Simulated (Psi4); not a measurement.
**Single-point calculation, with input and output: TlF**

System: TlF, SMILES [F][Tl].
Method: CCSD/def2-SVPD, RHF, core potentials def2 (Psi4 1.11).

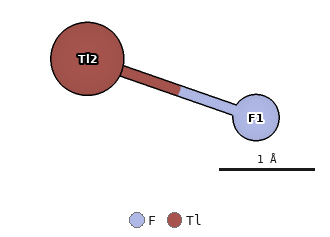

**Figure 1.** The structure as given in the input (ball-and-stick view, seen at a tilt; atoms are numbered from 1 in the order of the input). Sticks mark near contacts. Bond lengths as drawn: F–Tl 2.08 Å.

### Key numbers

| quantity | value |
| --- | --- |
| outcome | converged |
| total energy | −271.212062 hartree |
| SCF energy | −270.923860 hartree |
| MP2 energy | −271.203196 hartree |
| CCSD energy | −271.212062 hartree |
| correlation energy | −0.288202 hartree |
| basis functions | 55 |
| T1 diagnostic | 0.017 |
| HOMO of the SCF reference | −10.59 eV |
| LUMO of the SCF reference | 0.68 eV |
| hardware | 1 thread of Intel Xeon (Granite Rapids), 16 GiB of memory available, shared host |
| wall time | 3.3 s |
| peak memory | 0.25 GiB |

### The input (calc.in)
```
memory 1.6 GB

molecule {
  0 1
  F      0.000000     0.000000     0.000000
  Tl     0.000000     0.000000     2.084438
  symmetry c1
}

set globals {
  basis def2-SVPD
  scf_type pk
  num_frozen_docc 5
  guess sap
}

E, wfn = energy('ccsd', return_wfn=True)
print_variables()
```

Launch command:
```bash
psi4 -n 1 calc.in calc.out
```

### What the program printed
```
Psi4 1.11 release

   => Loading Basis Set <=

    Name: DEF2-SVPD
    Role: ORBITAL
    Keyword: BASIS

    !!!  WARNING: ECP capability is in beta. Please check occupations closely.  !!!

         ---------------------------------------------------------
                                   SCF
                              RHF Reference
                        1 Threads,   1525 MiB Core
         ---------------------------------------------------------

  ==> Geometry <==

    Molecular point group: c1
    Full point group: C_inf_v

    Geometry (in Angstrom), charge = 0, multiplicity = 1:

       Center              X                  Y                   Z               Mass
    ------------   -----------------  -----------------  -----------------  -----------------
         F            0.000000000000     0.000000000000    -1.907626404944    18.998403162730
         TL           0.000000000000     0.000000000000     0.176811595056   204.974427800000

  Running in c1 symmetry.

  Rotational constants: A = ************  B =      0.22315  C =      0.22315 [cm^-1]
  Rotational constants: A = ************  B =   6689.87176  C =   6689.87176 [MHz]
  Nuclear repulsion =   47.981514833557057

  Charge       = 0
  Multiplicity = 1
  Electrons    = 30
  Nalpha       = 15
  Nbeta        = 15

  ==> Algorithm <==

  SCF Algorithm Type is PK.
  DIIS enabled.
  MOM disabled.
  Fractional occupation disabled.
  Guess Type is SAP.
  Energy threshold   = 1.00e-08
  Density threshold  = 1.00e-08
  Integral threshold = 1.00e-12

  ==> Primary Basis <==

  Basis Set: DEF2-SVPD
    Blend: DEF2-SVPD
    Number of shells: 21
    Number of basis functions: 55
    Number of Cartesian functions: 60
    Spherical Harmonics?: true
    Max angular momentum: 2

  Core potential: DEF2-SVPD
    Number of shells: 4
    Number of ECP primitives: 26
    Number of ECP core electrons: 60
    Max angular momentum: 3

  ==> Integral Setup <==

  Using in-core PK algorithm.
   Calculation information:
      Number of atoms:                   2
      Number of AO shells:              21
      Number of primitives:             40
      Number of atomic orbitals:        60
      Number of basis functions:        55

      Integral cutoff                 1.00e-12
      Number of threads:                 1

  Performing in-core PK
  Using 2373140 doubles for integral storage.
  We computed 26753 shell quartets total.
  Whereas there are 26796 unique shell quartets.

  ==> DiskJK: Disk-Based J/K Matrices <==

    J tasked:                  Yes
    K tasked:                  Yes
    wK tasked:                  No
    Memory [MiB]:             1144
    Schwarz Cutoff:          1E-12

  Minimum eigenvalue in the overlap matrix is 7.3728117331E-03.
  Reciprocal condition number of the overlap matrix is 1.7944964398E-03.
    Using symmetric orthogonalization.

  ==> Pre-Iterations <==

  ==> SAP guess <==

   => Molecular Quadrature <=

    Radial Scheme          =       TREUTLER
    Pruning Scheme         =           NONE
    Nuclear Scheme         =       TREUTLER

    Blocking Scheme        =         OCTREE
    BS radius alpha        =              1
    Pruning alpha          =              1
    Radial Points          =             75
    Spherical Points       =            302
    Total Points           =          43190
    Total Blocks           =            414
    Max Points             =            256
    Max Functions          =             55
    Weights Tolerance      =       1.00E-15

   -------------------------------------------------------
    Irrep   Nso     Nmo     Nalpha   Nbeta   Ndocc  Nsocc
   -------------------------------------------------------
     A         55      55      15      15      15       0
   -------------------------------------------------------
    Total      55      55      15      15      15       0
   -------------------------------------------------------

  ==> Iterations <==

                        Total Energy        Delta E     RMS |[F,P]|

   @RHF iter   1:   -51.00163698505757   -5.10016e+01   4.76446e-01 ADIIS
   @RHF iter   2:  -263.02861333783068   -2.12027e+02   5.77702e-02 DIIS/ADIIS
   @RHF iter   3:  -240.90111211228390    2.21275e+01   1.31010e-01 ADIIS
   @RHF iter   4:  -269.20555044344064   -2.83044e+01   3.77969e-02 DIIS/ADIIS
   @RHF iter   5:  -270.83897426700531   -1.63342e+00   6.58797e-03 DIIS/ADIIS
   @RHF iter   6:  -270.91755864468308   -7.85844e-02   1.50849e-03 DIIS/ADIIS
   @RHF iter   7:  -270.92356860936718   -6.00996e-03   2.45988e-04 DIIS/ADIIS
   @RHF iter   8:  -270.92383953331108   -2.70924e-04   7.07407e-05 DIIS
   @RHF iter   9:  -270.92385852684123   -1.89935e-05   2.05652e-05 DIIS
   @RHF iter  10:  -270.92385971135604   -1.18451e-06   7.67764e-06 DIIS
   @RHF iter  11:  -270.92385986224645   -1.50890e-07   1.40055e-06 DIIS
   @RHF iter  12:  -270.92385986901456   -6.76812e-09   2.60831e-07 DIIS
   @RHF iter  13:  -270.92385986923119   -2.16630e-10   6.27990e-08 DIIS
   @RHF iter  14:  -270.92385986923767   -6.48015e-12   1.04302e-08 DIIS
   @RHF iter  15:  -270.92385986923802   -3.41061e-13   1.15326e-09 DIIS
  Energy and wave function converged.

  ==> Post-Iterations <==

    Orbital Energies [Eh]
    ---------------------

    Doubly Occupied:

       1A    -26.162421     2A     -5.658298     3A     -3.486694
       4A     -3.486694     5A     -3.478747     6A     -1.400669
       7A     -0.863871     8A     -0.863871     9A     -0.858159
      10A     -0.856891    11A     -0.856891    12A     -0.565013
      13A     -0.516414    14A     -0.516414    15A     -0.389254

    Virtual:

      16A      0.024998    17A      0.024998    18A      0.052930
      19A      0.076912    20A      0.114611    21A      0.114611
      22A      0.124983    23A      0.124983    24A      0.138838
      25A      0.275931    26A      0.295297    27A      0.295297
      28A      0.378536    29A      0.378536    30A      0.387283
      31A      0.406257    32A      0.528624    33A      0.528624
      34A      0.543298    35A      0.567161    36A      0.567161
      37A      0.710911    38A      0.789580    39A      0.789580
      40A      0.933936    41A      0.933936    42A      1.051846
      43A      1.832174    44A      1.832174    45A      2.098538
      46A      2.152961    47A      3.822866    48A      3.822866
      49A      3.860676    50A      3.860676    51A      3.896835
      52A     19.299390    53A     19.299390    54A     20.159991
      55A     57.638203

    Final Occupation by Irrep:
              A
    DOCC [    15 ]
    NA   [    15 ]
    NB   [    15 ]

  @RHF Final Energy:  -270.92385986923802

   => Energetics <=

    Nuclear Repulsion Energy =             47.9815148335570569
    One-Electron Energy =                -537.8901467946870980
    Two-Electron Energy =                 218.9847720918919833
    Total Energy =                       -270.9238598692380720

Computation Completed

Properties will be evaluated at   0.000000,   0.000000,   0.000000 [a0]

Properties computed using the SCF density matrix

 Multipole Moments:

 ------------------------------------------------------------------------------------
     Multipole            Electronic (a.u.)      Nuclear  (a.u.)        Total (a.u.)
 ------------------------------------------------------------------------------------

 L = 1.  Multiply by 2.5417464519 to convert [e a0] to [Debye]
 Dipole X            :          0.0000000            0.0000000            0.0000000
 Dipole Y            :          0.0000000            0.0000000            0.0000000
 Dipole Z            :         27.1569545          -25.4273878            1.7295667
 Magnitude           :                                                    1.7295667

 ------------------------------------------------------------------------------------

	total time  =          0 seconds =       0.00 minutes
 MINTS: Wrapper to libmints.

   Calculation information:
      Number of threads:                 1
      Number of atoms:                   2
      Number of AO shells:              21
      Number of SO shells:              21
      Number of primitives:             40
      Number of atomic orbitals:        60
      Number of basis functions:        55

      Number of irreps:                  1
      Integral cutoff                 1.00e-12
      Number of functions per irrep: [  55 ]

 OEINTS: Overlap, kinetic, potential, dipole, and quadrupole integrals
         stored in file 35.

      Computing two-electron integrals...done
      Computed 257744 non-zero two-electron integrals.
        Stored in file 33.

	Wfn Parameters:
	--------------------
	Wavefunction         = CCSD
	Number of irreps     = 1
	Number of MOs        = 55
	Number of active MOs = 50
	AO-Basis             = NONE
	Semicanonical        = false
	Reference            = RHF
	Print Level          = 1

	IRREP	# MOs	# FZDC	# DOCC	# SOCC	# VIRT	# FZVR
	-----	-----	------	------	------	------	------
	 A	   55	    5	    10	    0	    40	    0
	Transforming integrals...
	IWL integrals will be deleted.
	(OO|OO)...
	Presorting SO-basis two-electron integrals.
	Sorting File: SO Ints (nn|nn) nbuckets = 1
	Constructing frozen core operators
	Starting first half-transformation.
	Sorting half-transformed integrals.
	First half integral transformation complete.
	Starting second half-transformation.
	Two-electron integral transformation complete.
	(OO|OV)...
	Starting second half-transformation.
	Two-electron integral transformation complete.
	(OO|VV)...
	Starting second half-transformation.
	Two-electron integral transformation complete.
	(OV|OO)...
	Starting first half-transformation.
	Sorting half-transformed integrals.
	First half integral transformation complete.
	Starting second half-transformation.
	Two-electron integral transformation complete.
	(OV|OV)...
	Starting second half-transformation.
	Two-electron integral transformation complete.
	(OV|VV)...
	Starting second half-transformation.
	Two-electron integral transformation complete.
	(VV|OO)...
	Starting first half-transformation.
	Sorting half-transformed integrals.
	First half integral transformation complete.
	Starting second half-transformation.
	Two-electron integral transformation complete.
	(VV|OV)...
	Starting second half-transformation.
	Two-electron integral transformation complete.
	(VV|VV)...
	Starting second half-transformation.
	Two-electron integral transformation complete.
	Frozen core energy     =   -221.60094440826475

	Size of irrep 0 of <ab|cd> integrals:      2.560 (MW) /     20.480 (MB)
	Total:                                     2.560 (MW) /     20.480 (MB)

	Size of irrep 0 of <ia|bc> integrals:      0.640 (MW) /      5.120 (MB)
	Total:                                     0.640 (MW) /      5.120 (MB)

	Size of irrep 0 of tijab amplitudes:       0.160 (MW) /      1.280 (MB)
	Total:                                     0.160 (MW) /      1.280 (MB)

	Nuclear Rep. energy          =     47.98151483355706
	SCF energy                   =   -270.92385986923802
	One-electron energy          =   -179.23396375973991
	Two-electron energy          =     81.92953346520990
	Reference energy             =   -270.92385986923773

	total time  =          1 seconds =       0.02 minutes
            **************************
            *                        *
            *        CCENERGY        *
            *                        *
            **************************

    Nuclear Rep. energy (wfn)     =   47.981514833557057
    SCF energy          (wfn)     = -270.923859869238015
    Reference energy    (file100) = -270.923859869237731

    Input parameters:
    -----------------
    Wave function   =     CCSD
    Reference wfn   =     RHF
    Brueckner       =     No
    Memory (Mbytes) =     1600.0
    Maxiter         =     50
    R_Convergence   =     1.0e-07
    E_Convergence   =     1.0e-06
    Restart         =     Yes
    DIIS            =     Yes
    AO Basis        =     NONE
    ABCD            =     NEW
    Cache Level     =     2
    Cache Type      =     LOW
    Print Level     =     1
    Num. of threads =     1
    # Amps to Print =     10
    Print MP2 Amps? =     No
    Analyze T2 Amps =     No
    Print Pair Ener =     No
    Local CC        =     No
    SCS-MP2         =     False
    SCSN-MP2        =     False
    SCS-CCSD        =     False

MP2 correlation energy -0.2793363783797636
                Solving CC Amplitude Equations
                ------------------------------
  Iter             Energy              RMS        T1Diag      D1Diag    New D1Diag    D2Diag
  ----     ---------------------    ---------   ----------  ----------  ----------   --------
     0        -0.279336378379764    0.000e+00    0.000000    0.000000    0.000000    0.133841
     1        -0.275293715152951    8.456e-02    0.014974    0.037086    0.037086    0.165350
     2        -0.285001281853237    3.742e-02    0.012848    0.030812    0.030812    0.175580
     3        -0.288237408910408    1.702e-02    0.015804    0.038846    0.038846    0.184788
     4        -0.288242269862329    4.334e-03    0.016516    0.040863    0.040863    0.186083
     5        -0.288174640290407    2.070e-03    0.016838    0.041994    0.041994    0.186038
     6        -0.288201990135496    8.365e-04    0.016991    0.042579    0.042579    0.185956
     7        -0.288208062992970    3.475e-04    0.017048    0.042822    0.042822    0.185892
     8        -0.288202431367403    1.197e-04    0.017062    0.042893    0.042893    0.185863
     9        -0.288201997636632    3.754e-05    0.017063    0.042905    0.042905    0.185859
    10        -0.288202613149838    1.696e-05    0.017063    0.042909    0.042909    0.185860
    11        -0.288202268813299    6.724e-06    0.017063    0.042911    0.042911    0.185861
    12        -0.288202281491113    2.689e-06    0.017062    0.042911    0.042911    0.185861
    13        -0.288202227401229    1.126e-06    0.017062    0.042912    0.042912    0.185861
    14        -0.288202197495926    4.125e-07    0.017062    0.042912    0.042912    0.185861
    15        -0.288202189017492    1.662e-07    0.017062    0.042912    0.042912    0.185861
    16        -0.288202186342423    7.467e-08    0.017062    0.042912    0.042912    0.185861

    Iterations converged.

    Largest TIA Amplitudes:
              8   1        -0.0327753793
              7   0        -0.0327753788
              6   9         0.0260797092
              6   3         0.0227353445
              7  12        -0.0207799922
              8  13        -0.0207799921
              8   7        -0.0149754259
              7   6        -0.0149754258
              6   2         0.0132266279
              5  20        -0.0093759049

    Largest TIjAb Amplitudes:
      9   9   0   0        -0.0558296507
      9   9   1   1        -0.0558296506
      9   9   0  10        -0.0348989342
      9   9  10   0        -0.0348989342
      9   9   1  11        -0.0348989341
      9   9  11   1        -0.0348989341
      7   7  27  27        -0.0339175018
      8   8  28  28        -0.0339175018
      9   9   3   3        -0.0281573726
      9   9   9   9        -0.0273344738

    SCF energy       (wfn)                    = -270.923859869238015
    Reference energy (file100)                = -270.923859869237731

    Opposite-spin MP2 correlation energy      =   -0.203342303966803
    Same-spin MP2 correlation energy          =   -0.075994074412961
    Singles MP2 correlation energy            =   -0.000000000000000
    MP2 correlation energy                    =   -0.279336378379764
      * MP2 total energy                      = -271.203196247617484

    Opposite-spin CCSD correlation energy     =   -0.220849855320713
    Same-spin CCSD correlation energy         =   -0.067352331021710
    Singles CCSD correlation energy           =    0.000000000000000
    CCSD correlation energy                   =   -0.288202186342423
      * CCSD total energy                     = -271.212062055580134

  Variable Map:
  ----------------------------------------------------------------------------
  "CC D1 DIAGNOSTIC"                      =>       0.042911650734
  "CC D2 DIAGNOSTIC"                      =>       0.185860857545
  "CC NEW D1 DIAGNOSTIC"                  =>       0.042911650734
  "CC T1 DIAGNOSTIC"                      =>       0.017062350589
  "CCSD CORRELATION ENERGY"               =>      -0.288202186342
  "CCSD DOUBLES ENERGY"                   =>      -0.288202186342
  "CCSD ITERATIONS"                       =>      16.000000000000
  "CCSD OPPOSITE-SPIN CORRELATION ENERGY" =>      -0.220849855321
  "CCSD SAME-SPIN CORRELATION ENERGY"     =>      -0.067352331022
  "CCSD SINGLES ENERGY"                   =>       0.000000000000
  "CCSD TOTAL ENERGY"                     =>    -271.212062055580
  "CURRENT CORRELATION ENERGY"            =>      -0.288202186342
  "CURRENT ENERGY"                        =>    -271.212062055580
  "CURRENT REFERENCE ENERGY"              =>    -270.923859869238
  "DD SOLVATION ENERGY"                   =>       0.000000000000
  "HF KINETIC ENERGY"                     =>     155.855322095138
  "HF POTENTIAL ENERGY"                   =>    -426.779181964376
  "HF TOTAL ENERGY"                       =>    -270.923859869238
  "HF VIRIAL RATIO"                       =>       2.738303551186
  "MP2 CORRELATION ENERGY"                =>      -0.279336378380
  "MP2 DOUBLES ENERGY"                    =>      -0.279336378380
  "MP2 OPPOSITE-SPIN CORRELATION ENERGY"  =>      -0.203342303967
  "MP2 SAME-SPIN CORRELATION ENERGY"      =>      -0.075994074413
  "MP2 SINGLES ENERGY"                    =>      -0.000000000000
  "MP2 TOTAL ENERGY"                      =>    -271.203196247617
  "NUCLEAR REPULSION ENERGY"              =>      47.981514833557
  "ONE-ELECTRON ENERGY"                   =>    -537.890146794687
  "PCM POLARIZATION ENERGY"               =>       0.000000000000
  "PE ENERGY"                             =>       0.000000000000
  "SCF ITERATION ENERGY"                  =>    -270.923859869238
  "SCF ITERATIONS"                        =>      15.000000000000
  "SCF TOTAL ENERGY"                      =>    -270.923859869238
  "TWO-ELECTRON ENERGY"                   =>     218.984772091892
  "XC GRID RADIAL POINTS"                 =>      75.000000000000
  "XC GRID SPHERICAL POINTS"              =>     302.000000000000
  "XC GRID TOTAL POINTS"                  =>   43190.000000000000

  Array Variable Map:
  ----------------------------------------------------------------------------
  "CURRENT DIPOLE"                        =>       0.000000000213 ... 1.729566715337 1 by 3
  "SCF DIPOLE"                            =>       0.000000000213 ... 1.729566715337 1 by 3
  "SCF TOTAL ENERGIES"                    =>     -51.001636985058 ... -270.923859869238 1 by 15

    Psi4 run time: 0:00:02.46
```

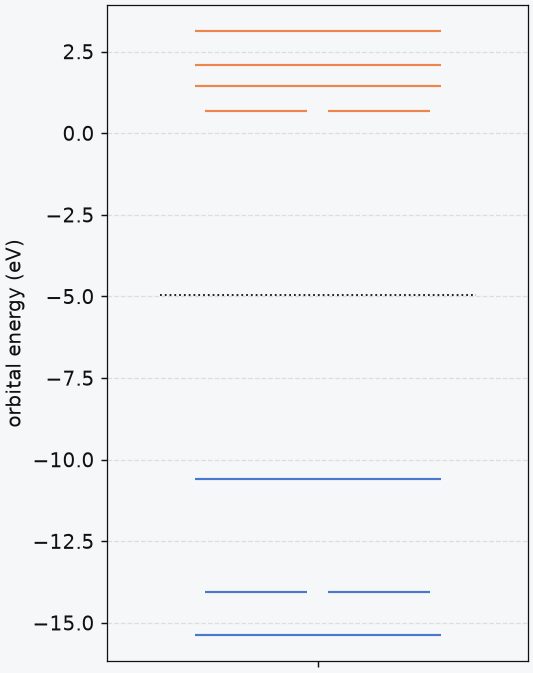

**Figure 2.** Orbital energies near the frontier (SCF reference); the dotted line parts filled from empty levels, and levels within 0.02 eV of each other stand side by side. Highest filled −10.59 eV, lowest empty 0.68 eV, 11.27 eV apart.
